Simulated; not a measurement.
# HfSn3O8: a trial structure relaxed, part 2 of 3

The task: take a trial cell of HfSn3O8 to zero force and stress.

DFT PBE, scalar-relativistic, plane waves, PAW. Earlier steps stand in the parts before.

## Step 3: A loose first relaxation

input.yaml reads:

```yaml
crystal:
  lattice:
    - [3.96536365, 0.0, 0.0]
    - [0.0, 3.96536365, 0.0]
    - [0.0, 0.0, 11.21574212]
  atoms:
    - { symbol: Hf, position: [0.5, 0.5, 0.0] }
    - { symbol: Sn, position: [0.0, 0.0, 0.75] }
    - { symbol: Sn, position: [0.0, 0.0, 0.25] }
    - { symbol: Sn, position: [0.5, 0.5, 0.5] }
    - { symbol: O, position: [0.5, 0.0, 0.875] }
    - { symbol: O, position: [0.0, 0.5, 0.125] }
    - { symbol: O, position: [0.5, 0.0, 0.375] }
    - { symbol: O, position: [0.0, 0.5, 0.625] }
    - { symbol: O, position: [0.5, 0.0, 0.125] }
    - { symbol: O, position: [0.0, 0.5, 0.375] }
    - { symbol: O, position: [0.5, 0.0, 0.625] }
    - { symbol: O, position: [0.0, 0.5, 0.875] }
basis:
  ecutwfc: 420
kpoints:
  mp_grid: { grid: [4, 4, 2] }
hamiltonian:
  xc: pbe
scf:
  occupations: { method: gaussian, width: 0.1 }
  lower_state_search: "off"
output:
  forces: true
  stress: true
  eigenvalues: true
relax:
  adjacent_minimum: "off"
  f_tol: 0.04
  max_steps: 70
  cell: { stress_tol: 0.4 }
```

Command:

```bash
$ dft run input.yaml --threads 1 --pin off --max-ram 2560MiB --backend cpu --events-out ev --progress --plain --runs-dir out
```

Standard output:

```text
Warning: RAYON_NUM_THREADS=1 ignored (pool sized by the plan → 1); use --threads N
Engine: dft, x86_64-unknown-linux-gnu
Pseudopotentials: kind: paw
Pseudopotential: Hf, paw, valence charge 26, recommended cutoff 420 eV (normal), Hf.paw
Pseudopotential: Sn, paw, valence charge 14, recommended cutoff 420 eV (normal), Sn.paw
Pseudopotential: O, paw, valence charge 6, recommended cutoff 420 eV (normal), O.paw
Functional definition: PBE
  parameter kappa = 0.804
  parameter beta = 0.06672455060314922
  exchange = pbe_x(kappa = kappa, mu = beta*pi^2/3)
  correlation = pbe_c(beta = beta)
Crystal: 12 atoms, lattice volume = 176.358 Å³
Basis set: ecut = 420 eV, 3413 PW (Γ), exchange–correlation on 54×54×150 points (8 copies of the dense FFT grid, shifted against one another)
Bands: 70, of which v1, the nominal top of the filled ones, is band 58 counted from 1 (57 counted from 0)
Symmetry: 16 space group operations
Space group: P4/mmm (ITA 123), of the structure as read, at distance tolerance 5.6e-5 Å
k-points: 12 of 32
Non-local potential: Hf, projectors of the file, l = 0: 3, l = 1: 2, l = 2: 2, l = 3: 3
Non-local potential: Sn, projectors of the file, l = 0: 2, l = 1: 2, l = 2: 2, l = 3: 2
Non-local potential: O, projectors of the file, l = 0: 2, l = 1: 2, l = 2: 1
PAW form: soft (Blöchl's): semilocal exchange-correlation on the pseudo side does not see the compensation charge
PAW one-centre angular grid: Hf, 590 points (default); XC on 64 Gauss nodes
PAW one-centre angular grid: Sn, 590 points (default); XC on 64 Gauss nodes
PAW one-centre angular grid: O, 110 points (default); XC on 64 Gauss nodes
Initial density: superposition of atomic densities (neutral atoms: chi_scale 0, normalization atom), corrected by the library's trained network
Initial wavefunctions: pseudopotential atomic-orbital guess
Functional: x = pbe(κ = 0.804, μ = 0.2195149727645171), c = pbe(β = 0.06672455060314922)
SCF iter   1: F=—  HF=-38331.220307 eV  |F-HF|=—  |Δ(HF+E_count)|=         —  Δρ=4.30e-3  dr2=1.09e-1  ethr=1.77e-3  ⟨swp⟩=5.7  Hψ=2944  notcnv=0  defer=8
preconditioner: auto → LDOS  [insulator: Δε(μ)=0.134 eV  Ē_g=16.497 eV  σ=0.100 eV  W_gap=0.63  n_scr=56 (ndim 8)  ℏωp=29.9 eV  f_vac=0.078  D(μ)=1.46/eV (n_scr^D=4)  ε∞_Penn≈4.3  β→1.0]
SCF iter   2: F=—  HF=-38331.282679 eV  |F-HF|=—  |Δ(HF+E_count)|=   6.24e-2  Δρ=9.89e-3  dr2=5.07e-1  ethr=9.38e-5  ⟨swp⟩=2.2  Hψ=1731  notcnv=0  defer=71
SCF iter   3: F=—  HF=-38331.203530 eV  |F-HF|=—  |Δ(HF+E_count)|=   7.91e-2  Δρ=1.44e-3  dr2=4.93e-3  ethr=9.38e-5  ⟨swp⟩=2.2  Hψ=1528  notcnv=0  defer=71
SCF iter   4: F=—  HF=-38331.202497 eV  |F-HF|=—  |Δ(HF+E_count)|=   1.03e-3  Δρ=2.98e-4  dr2=2.02e-4  ethr=4.25e-6  ⟨swp⟩=2.0  Hψ=1638  notcnv=0  defer=27
SCF iter   5: F=—  HF=-38331.202389 eV  |F-HF|=—  |Δ(HF+E_count)|=   1.08e-4  Δρ=8.55e-5  dr2=1.77e-5  ethr=1.74e-7  ⟨swp⟩=2.0  Hψ=1444  notcnv=0  defer=27
SCF iter   6: F=—  HF=-38331.202358 eV  |F-HF|=—  |Δ(HF+E_count)|=   3.10e-5  Δρ=2.54e-5  dr2=6.43e-7  ethr=1.52e-8  ⟨swp⟩=2.0  Hψ=1471  notcnv=0  defer=27
SCF iter   7: F=—  HF=-38331.202359 eV  |F-HF|=—  |Δ(HF+E_count)|=   2.85e-7  Δρ=1.04e-5  dr2=1.81e-7  ethr=8.62e-11  ⟨swp⟩=10.8  Hψ=3745  notcnv=0
SCF iter   8: F=-38331.202359 eV  HF=-38331.202359 eV  |F-HF|=6.69e-10  |Δ(HF+E_count)|=   1.59e-8  Δρ=2.53e-6  dr2=8.09e-9  ethr=8.62e-11  ⟨swp⟩=4.9  Hψ=2679  notcnv=0
SCF 1 converged in 8 iterations: F = -38331.202359 eV  dr2 = 8.09e-9
relax step   1: F+E_penalty+E_count = -38331.20235860 eV  Δ(F+E_penalty+E_count) = +0.000e0 eV  max|allowed force component| = 6.546e-1 eV/Å  Δτ_max = 0.0000 Å  P = -28.456 GPa  Ω = 176.358 Å³  (8 SCF iters, dr2 threshold 1.00e-7 eV, accepted)
Crystal: 12 atoms, lattice volume = 151.883 Å³
Basis set: ecut = 420 eV, 2923 PW (Γ), exchange–correlation on 54×54×150 points (8 copies of the dense FFT grid, shifted against one another)
Initial density: handed on by an earlier stage of this run
Initial wavefunctions: those handed on with the density
iter 1 solved again at ethr=1.54e-3 eV; its pass at ethr=3.10e-3 eV (dr2=1.79e0 eV) is discarded
SCF iter   1: F=—  HF=-38335.360248 eV  |F-HF|=—  |Δ(HF+E_count)|=         —  Δρ=2.03e-2  dr2=1.80e0  ethr=1.54e-3  ⟨swp⟩=1.9  Hψ=4097  notcnv=0
preconditioner: auto → LDOS  [insulator: Δε(μ)=0.577 eV  Ē_g=17.397 eV  σ=0.100 eV  W_gap=0.70  n_scr=48 (ndim 8)  ℏωp=32.2 eV  f_vac=0.044  D(μ)=1.26/eV (n_scr^D=4)  ε∞_Penn≈4.4  β→1.0]
SCF iter   2: F=—  HF=-38337.793358 eV  |F-HF|=—  |Δ(HF+E_count)|=    2.43e0  Δρ=6.81e-2  dr2=3.26e1  ethr=1.54e-3  ⟨swp⟩=3.8  Hψ=2843  notcnv=0  defer=80  recentre
SCF iter   3: F=—  HF=-38335.035925 eV  |F-HF|=—  |Δ(HF+E_count)|=    2.76e0  Δρ=1.01e-2  dr2=4.57e-1  ethr=1.54e-3  ⟨swp⟩=3.9  Hψ=1837  notcnv=0  defer=65
SCF iter   4: F=—  HF=-38334.961054 eV  |F-HF|=—  |Δ(HF+E_count)|=   7.49e-2  Δρ=4.08e-3  dr2=2.78e-2  ethr=3.94e-4  ⟨swp⟩=2.2  Hψ=1173  notcnv=0  defer=75
SCF iter   5: F=—  HF=-38334.954256 eV  |F-HF|=—  |Δ(HF+E_count)|=   6.80e-3  Δρ=1.01e-3  dr2=3.82e-3  ethr=2.39e-5  ⟨swp⟩=2.0  Hψ=1480  notcnv=0  defer=75
SCF iter   6: F=—  HF=-38334.954003 eV  |F-HF|=—  |Δ(HF+E_count)|=   2.52e-4  Δρ=5.41e-4  dr2=1.28e-3  ethr=3.29e-6  ⟨swp⟩=2.3  Hψ=1206  notcnv=0  defer=75
SCF iter   7: F=—  HF=-38334.953773 eV  |F-HF|=—  |Δ(HF+E_count)|=   2.30e-4  Δρ=2.04e-4  dr2=2.18e-4  ethr=1.10e-6  ⟨swp⟩=2.0  Hψ=926  notcnv=0  defer=75
SCF iter   8: F=—  HF=-38334.953596 eV  |F-HF|=—  |Δ(HF+E_count)|=   1.77e-4  Δρ=9.47e-5  dr2=4.82e-5  ethr=1.88e-7  ⟨swp⟩=1.3  Hψ=817  notcnv=0  defer=76
SCF iter   9: F=-38334.953589 eV  HF=-38334.953589 eV  |F-HF|=1.04e-7  |Δ(HF+E_count)|=   6.54e-6  Δρ=1.01e-5  dr2=1.32e-7  ethr=1.03e-9  ⟨swp⟩=11.2  Hψ=4439  notcnv=0
SCF 2 converged in 9 iterations: F = -38334.953589 eV  dr2 = 1.32e-7
relax step   2: F+E_penalty+E_count = -38334.95358931 eV  Δ(F+E_penalty+E_count) = -3.751e0 eV  max|allowed force component| = 9.353e-2 eV/Å  Δτ_max = 0.0357 Å  P = -16.800 GPa  Ω = 151.883 Å³  energy of the carried Pulay correction = +8.968e-2 eV  (9 SCF iters, dr2 threshold 1.20e-6 eV, accepted)
Crystal: 12 atoms, lattice volume = 130.044 Å³
Basis set: ecut = 420 eV, 2509 PW (Γ), exchange–correlation on 54×54×150 points (8 copies of the dense FFT grid, shifted against one another)
iter 1 solved again at ethr=1.46e-3 eV; its pass at ethr=3.10e-3 eV (dr2=1.69e0 eV) is discarded
SCF iter   1: F=—  HF=-38336.281138 eV  |F-HF|=—  |Δ(HF+E_count)|=         —  Δρ=2.70e-2  dr2=1.70e0  ethr=1.46e-3  ⟨swp⟩=1.6  Hψ=4274  notcnv=0
preconditioner: auto → Resta (q_TF=auto, 2.677 Å⁻¹)  ε∞=4.5  [insulator: Δε(μ)=0.512 eV  Ē_g=18.483 eV  σ=0.100 eV  W_gap=1.00  n_scr=48 (ndim 8)  ℏωp=34.8 eV  f_vac=0.028  D(μ)=0.00/eV (n_scr^D=0)  ε∞_Penn≈4.5]
SCF iter   2: F=—  HF=-38335.882784 eV  |F-HF|=—  |Δ(HF+E_count)|=   3.98e-1  Δρ=9.18e-3  dr2=3.22e-1  ethr=1.46e-3  ⟨swp⟩=3.6  Hψ=1294  notcnv=0
SCF iter   3: F=—  HF=-38335.809128 eV  |F-HF|=—  |Δ(HF+E_count)|=   7.37e-2  Δρ=3.82e-3  dr2=3.16e-2  ethr=2.78e-4  ⟨swp⟩=2.1  Hψ=1397  notcnv=0  defer=74
SCF iter   4: F=—  HF=-38335.805836 eV  |F-HF|=—  |Δ(HF+E_count)|=   3.29e-3  Δρ=1.96e-3  dr2=5.35e-3  ethr=2.72e-5  ⟨swp⟩=2.0  Hψ=1442  notcnv=0  defer=74
SCF iter   5: F=—  HF=-38335.807256 eV  |F-HF|=—  |Δ(HF+E_count)|=   1.42e-3  Δρ=8.93e-4  dr2=1.31e-3  ethr=4.61e-6  ⟨swp⟩=2.0  Hψ=1374  notcnv=0  defer=74
SCF iter   6: F=—  HF=-38335.807497 eV  |F-HF|=—  |Δ(HF+E_count)|=   2.41e-4  Δρ=3.21e-4  dr2=1.12e-4  ethr=1.13e-6  ⟨swp⟩=2.0  Hψ=1446  notcnv=0  defer=74
SCF iter   7: F=—  HF=-38335.807631 eV  |F-HF|=—  |Δ(HF+E_count)|=   1.33e-4  Δρ=2.15e-4  dr2=5.28e-5  ethr=9.67e-8  ⟨swp⟩=2.2  Hψ=1510  notcnv=0  defer=82
SCF iter   8: F=—  HF=-38335.807653 eV  |F-HF|=—  |Δ(HF+E_count)|=   2.23e-5  Δρ=5.53e-5  dr2=3.10e-6  ethr=4.55e-8  ⟨swp⟩=2.0  Hψ=1452  notcnv=0  defer=82
SCF iter   9: F=-38335.807658 eV  HF=-38335.807658 eV  |F-HF|=1.42e-7  |Δ(HF+E_count)|=   5.46e-6  Δρ=1.24e-5  dr2=1.62e-7  ethr=1.03e-9  ⟨swp⟩=12.8  Hψ=4252  notcnv=0
SCF 3 converged in 9 iterations: F = -38335.807658 eV  dr2 = 1.62e-7
relax step   3: F+E_penalty+E_count = -38335.80765845 eV  Δ(F+E_penalty+E_count) = -8.541e-1 eV  max|allowed force component| = 4.076e-1 eV/Å  Δτ_max = 0.0520 Å  P = +9.079 GPa  Ω = 130.044 Å³  energy of the carried Pulay correction = +1.818e-1 eV  (9 SCF iters, dr2 threshold 1.20e-6 eV, accepted)
[... 15 lines left out ...]
relax step   4: F+E_penalty+E_count = -38335.95597644 eV  Δ(F+E_penalty+E_count) = -1.483e-1 eV  max|allowed force component| = 3.219e-2 eV/Å  Δτ_max = 0.0302 Å  P = -1.043 GPa  Ω = 136.374 Å³  energy of the carried Pulay correction = +1.538e-1 eV  (9 SCF iters, dr2 threshold 1.20e-6 eV, accepted)
[... 11 lines left out ...]
relax step   5: F+E_penalty+E_count = -38335.96189521 eV  Δ(F+E_penalty+E_count) = -5.919e-3 eV  max|allowed force component| = 4.927e-3 eV/Å  Δτ_max = 0.0027 Å  P = -0.003 GPa  Ω = 135.629 Å³  energy of the carried Pulay correction = +1.570e-1 eV  (6 SCF iters, dr2 threshold 1.20e-6 eV, accepted)
[... 11 lines left out ...]
relax step   6: F+E_penalty+E_count = -38335.89926216 eV  Δ(F+E_penalty+E_count) = +6.263e-2 eV  max|allowed force component| = 4.497e-3 eV/Å  Δτ_max = 0.0000 Å  P = -0.591 GPa  Ω = 135.629 Å³  stress off target by 5.97e-1 GPa  SCF on the basis re-selected at this cell (its energy is not comparable with the rows above)  (6 SCF iters)
[... 11 lines left out ...]
relax step   7: F+E_penalty+E_count = -38335.90234308 eV  Δ(F+E_penalty+E_count) = -3.081e-3 eV  max|allowed force component| = 6.246e-3 eV/Å  Δτ_max = 0.0006 Å  P = +0.013 GPa  Ω = 135.226 Å³  energy of the carried Pulay correction = +2.354e-3 eV  (6 SCF iters, dr2 threshold 8.91e-7 eV, accepted)
iter 1 solved again at ethr=7.29e-8 eV; its pass at ethr=3.10e-3 eV (dr2=8.45e-5 eV) is discarded
SCF iter   1: F=—  HF=-38335.898900 eV  |F-HF|=—  |Δ(HF+E_count)|=         —  Δρ=4.98e-5  dr2=4.71e-7  ethr=7.29e-8  ⟨swp⟩=3.8  Hψ=5237  notcnv=0
preconditioner: auto → Resta (q_TF=auto, 2.659 Å⁻¹)  ε∞=4.5  [insulator: Δε(μ)=0.307 eV  Ē_g=18.263 eV  σ=0.100 eV  W_gap=0.97  n_scr=48 (ndim 8)  ℏωp=34.1 eV  f_vac=0.051  D(μ)=0.11/eV (n_scr^D=0)  ε∞_Penn≈4.5]
SCF iter   2: F=—  HF=-38335.898562 eV  |F-HF|=—  |Δ(HF+E_count)|=   3.38e-4  Δρ=2.47e-5  dr2=1.41e-7  ethr=4.06e-10  ⟨swp⟩=2.0  Hψ=1527  notcnv=0
SCF iter   3: F=—  HF=-38335.898562 eV  |F-HF|=—  |Δ(HF+E_count)|=   2.63e-7  Δρ=7.46e-6  dr2=1.77e-8  ethr=1.21e-10  ⟨swp⟩=2.0  Hψ=1493  notcnv=0
SCF iter   4: F=-38335.898562 eV  HF=-38335.898562 eV  |F-HF|=1.83e-9  |Δ(HF+E_count)|=   2.67e-8  Δρ=1.27e-6  dr2=2.21e-9  ethr=6.62e-12  ⟨swp⟩=6.8  Hψ=3286  notcnv=0
SCF 8 converged in 4 iterations: F = -38335.898562 eV  dr2 = 2.21e-9
relax step   8: F+E_penalty+E_count = -38335.89856213 eV  Δ(F+E_penalty+E_count) = +3.781e-3 eV  max|allowed force component| = 6.163e-3 eV/Å  Δτ_max = 0.0000 Å  P = -0.006 GPa  Ω = 135.226 Å³  stress off target by 1.60e-2 GPa  SCF on the basis re-selected at this cell (its energy is not comparable with the rows above)  (4 SCF iters)
basis re-selected at this cell: Δ(F+E_penalty+E_count) = +3.781e-3 eV, ΔP = -0.019 GPa vs the last step (what re-selecting the basis moved, of the pressure what is left beyond the Pulay correction that the steps carried, after the strain that the cell walked since its last selection, with what the two solves' SCF thresholds leave and, on support functions, any second-order correction that the steps lacked; it is no measure of the basis error at this ecutwfc). This SCF's stress stands 1.60e-2 GPa from its target on what of the cell is left free (relax.cell.stress_tol is 4.00e-1 GPa) and its largest allowed force component is 6.16e-3 eV/Å (relax.f_tol is 4.00e-2 eV/Å): within both
SCF converged after 4 iterations
Free energy (F): -38335.898562 eV
Harris-Foulkes:  -38335.898562 eV  (|F-HF|=1.83e-9)
Internal energy: -38335.897997 eV  (E = F + TS)
E sigma→0 (E₀):  -38335.898280 eV
Entropy (-TS):   -0.000565 eV (-0.047 meV/atom)
Fermi energy:    12.335016 eV
--- Per-component energies (eV) ---
  E_band       = -83.191301
  E_kinetic    = 2390.790200
  E_local      = -10821.027358  (includes V_loc(G=0)·N_el)
  E_nonlocal   = -947.172281
  E_hartree    = 5284.903165
  E_xc         = -2029.091559
  E_vxc        = -1299.480549  (∫ρ·V_xc dr)
  E_paw        = -20633.039446  (= ΣΔE_a)
  E_vpaw       = 23.873817  (= ΣTr[D̂ρ^β])
  E_aug_tail   = 0.019582  (compensation charges beyond the density's cutoff)
  E_ewald      = -11581.280299
  E_smearing   = -0.000565  (= −TS)
  E_closure    = -0.000000  (closes the sum)
  Σ components = -38335.898562   (vs F -38335.898562, Δ=0.00e0)
--- Forces (eV/Å), atoms counted from 1 ---
  atom   1  Hf    -0.00000000     0.00000000     0.00000000
  atom   2  Sn     0.00000000     0.00000000    -0.00616306
  atom   3  Sn     0.00000000     0.00000000     0.00616306
  atom   4  Sn     0.00000000     0.00000000     0.00000000
  atom   5  O      0.00000000     0.00000000     0.00345312
  atom   6  O      0.00000000     0.00000000    -0.00345312
  atom   7  O      0.00000000     0.00000000    -0.00074390
  atom   8  O      0.00000000     0.00000000     0.00074390
  atom   9  O      0.00000000     0.00000000    -0.00345312
  atom  10  O      0.00000000     0.00000000    -0.00074390
  atom  11  O      0.00000000     0.00000000     0.00074390
  atom  12  O      0.00000000     0.00000000     0.00345312
  max |Σ_I F_I| component: 1.04e-17 eV/Å
--- Stress (GPa, compression-positive) ---
       -0.015994       0.000000       0.000000
        0.000000      -0.015994       0.000000
        0.000000       0.000000       0.013718
  P = ⅓ Tr σ = -0.0061 GPa (-0.061 kbar)
--- Band table (eV; the first three rows and the last of 12) ---
  k-point 0: bands = ["-48.9239", "-17.6528", "-17.5240", "-17.5240", "-8.9100", "-8.7303", "-8.5557", "-8.4581", "-8.4581", "-8.4085", "-8.4085", "-8.4072", "-8.3856", "-8.3614", "-8.3543", "-8.3543", "-8.3441", "-8.3270", "-8.3154", "-7.1069", "-6.3446", "-6.1909", "-5.1943", "-4.1504", "-3.6062", "-3.5460", "-3.5390", "1.1781", "1.1781", "1.1961", "1.2140", "1.2140", "1.2159", "1.3086", "4.3444", "6.7316", "7.0627", "7.0627", "7.1875", "7.1875", "7.3124", "8.4309", "8.6103", "8.6103", "8.7581", "8.7581", "10.1274", "10.6089", "11.0079", "11.0177", "11.0177", "11.0989", "11.0989", "11.6921", "11.6921", "11.7971", "11.7971", "12.0810", "12.4739", "14.9236", "14.9255", "16.5396", "16.7022", "17.6944", "18.2425", "19.0518", "19.7078", "19.7078", "20.1838", "20.1838"]
  k-point 1: bands = ["-48.9239", "-17.6529", "-17.5240", "-17.5240", "-8.9066", "-8.7379", "-8.5513", "-8.4579", "-8.4579", "-8.4089", "-8.4089", "-8.4067", "-8.3867", "-8.3608", "-8.3541", "-8.3541", "-8.3441", "-8.3271", "-8.3154", "-7.0129", "-6.6989", "-5.7785", "-5.3520", "-4.1512", "-3.5882", "-3.5777", "-3.5248", "1.1781", "1.1781", "1.1948", "1.2140", "1.2140", "1.2159", "1.3086", "4.7522", "5.5149", "6.8690", "6.8690", "7.7435", "7.7435", "7.8792", "7.8792", "8.5153", "9.1809", "9.1809", "9.1870", "9.4182", "9.6644", "10.7942", "10.7942", "11.3743", "11.3949", "11.3949", "11.5058", "11.5058", "11.6798", "11.8556", "11.8556", "13.6269", "13.9176", "15.2632", "16.5073", "16.7022", "18.1701", "18.3293", "18.4758", "19.3804", "19.3804", "20.6695", "21.2486"]
  k-point 2: bands = ["-48.9220", "-17.6360", "-17.6274", "-17.5188", "-8.8178", "-8.7276", "-8.6190", "-8.5614", "-8.4979", "-8.4656", "-8.4440", "-8.4173", "-8.3866", "-8.3768", "-8.3685", "-8.3502", "-8.3466", "-8.3273", "-8.3261", "-6.6805", "-5.9203", "-5.6828", "-4.9007", "-4.3222", "-3.9970", "-3.9664", "-3.6729", "1.1817", "1.1842", "1.1975", "1.2067", "1.2118", "1.2168", "1.2671", "4.6359", "6.4217", "6.9662", "7.1132", "7.5080", "7.6192", "7.8320", "8.0353", "8.7849", "8.7929", "8.8641", "8.9977", "9.2346", "9.8500", "9.9622", "10.4055", "10.4253", "10.4543", "10.5396", "10.7268", "11.0404", "11.2949", "11.4364", "11.9606", "14.4851", "15.8760", "15.9326", "16.9481", "17.0226", "18.7792", "19.0396", "19.1608", "20.1594", "20.4135", "20.4794", "20.5195"]
  k-point 11: bands = ["-48.9162", "-17.7303", "-17.7303", "-17.5523", "-8.9037", "-8.9037", "-8.7049", "-8.7049", "-8.4461", "-8.4461", "-8.4063", "-8.3995", "-8.3847", "-8.3416", "-8.3316", "-8.3275", "-8.3275", "-8.3255", "-8.3193", "-5.4188", "-5.4188", "-4.8137", "-4.8137", "-4.2576", "-4.2576", "-3.6964", "-3.6964", "1.1893", "1.1972", "1.1975", "1.1975", "1.1988", "1.2186", "1.2186", "3.9004", "4.0678", "4.0805", "6.2788", "6.3888", "6.5784", "6.9745", "7.3701", "7.3701", "8.2525", "8.2525", "8.4980", "10.5338", "10.5338", "10.7136", "11.2196", "11.2196", "11.8518", "11.9185", "11.9191", "11.9529", "12.0578", "12.1491", "12.1672", "14.1873", "15.7050", "15.7307", "17.0352", "18.2641", "18.6990", "18.6990", "20.2226", "20.3059", "20.3059", "21.1193", "21.1193"]
--- Relaxed structure (6 steps of the walk, 6 accepted, 2 SCFs on fresh bases) ---
  F+E_penalty+E_count = -38335.89856213 eV   max|allowed force component| = 6.163e-3 eV/Å   (the final SCF, on the basis selected at the relaxed cell)
  cell:  # Å, volume = 135.2264 Å³
    - [3.6297403597245643, -5.106892962172697e-34, 0.0]
    - [-5.106892962172697e-34, 3.6297403597245643, 0.0]
    - [0.0, 0.0, 10.263855345158701]
  atoms:
    - { symbol: Hf, position: [0.5, 0.5, 0.0] }
    - { symbol: Sn, position: [1.6334543033441564e-33, -1.7865480309619653e-35, 0.7503507499499259] }
    - { symbol: Sn, position: [2.7094147126106748e-33, 8.041047155285449e-35, 0.2496492500500738] }
    - { symbol: Sn, position: [0.5, 0.5, 0.49999999999999994] }
    - { symbol: O, position: [0.5, -2.091051704203801e-34, 0.8759447480056481] }
    - { symbol: O, position: [-4.383090061890824e-34, 0.5, 0.1240552519943517] }
    - { symbol: O, position: [0.5, -3.98732224255405e-35, 0.3745682441951655] }
    - { symbol: O, position: [-1.8589467041547317e-33, 0.5, 0.6254317558048343] }
    - { symbol: O, position: [0.5, 1.809630863928377e-34, 0.1240552519943517] }
    - { symbol: O, position: [-2.123039609545782e-33, 0.5, 0.3745682441951655] }
    - { symbol: O, position: [0.5, -1.55888173321106e-35, 0.6254317558048343] }
    - { symbol: O, position: [-8.207883864106033e-34, 0.5, 0.8759447480056481] }
```

It took 3 min on 1 thread of Intel Xeon at 2.50GHz (Skylake/Cascade Lake), shared host; peak memory 0.54 GiB.

Step by step:

| step | E - E(step 1) (eV/cell) | largest force component (eV/Å) | pressure (GPa) | volume (Å³) |
| --- | --- | --- | --- | --- |
| 1 | 0.0000 | 0.6546 | -28.46 | 176.36 |
| 2 | -3.7512 | 0.0935 | -16.80 | 151.88 |
| 3 | -4.6053 | 0.4076 | 9.08 | 130.04 |
| 4 | -4.7536 | 0.0322 | -1.04 | 136.37 |
| 5 | -4.7595 | 0.0049 | 0.00 | 135.63 |
| 6 | -4.6969 | 0.0045 | -0.59 | 135.63 |
| 7 | -4.7000 | 0.0062 | 0.01 | 135.23 |
| 8 | -4.6962 | 0.0062 | -0.01 | 135.23 |

Step 1 is the start. Steps 6, 8 each repeat the geometry before them on a plane-wave basis chosen anew, so the energy can jump there without any move.

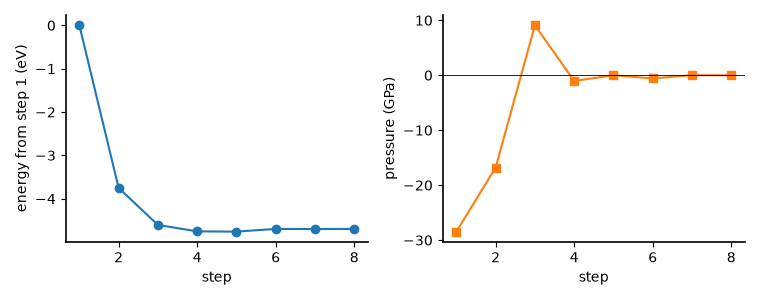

Energy and pressure along the relaxation.

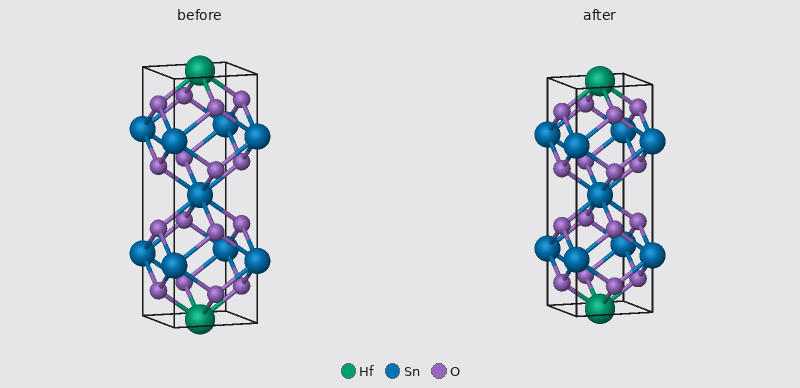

The structure before (left) and after (right) the relaxation, drawn at the same scale.

|  | before | after | change |
| --- | --- | --- | --- |
| a (Å) | 3.965 | 3.630 | -8.5 % |
| b (Å) | 3.965 | 3.630 | -8.5 % |
| c (Å) | 11.216 | 10.264 | -8.5 % |
| volume (Å³/atom) | 14.70 | 11.27 | -23.3 % |
| shortest distance (Å) | 2.428 | 2.217 | -8.7 % |
| space group (0.01 Å) | P4/mmm | P4/mmm | same |

The run keeps the 16 symmetry operations of the start, so it could not have lowered the symmetry.

(Continued in part 3 of 3.)
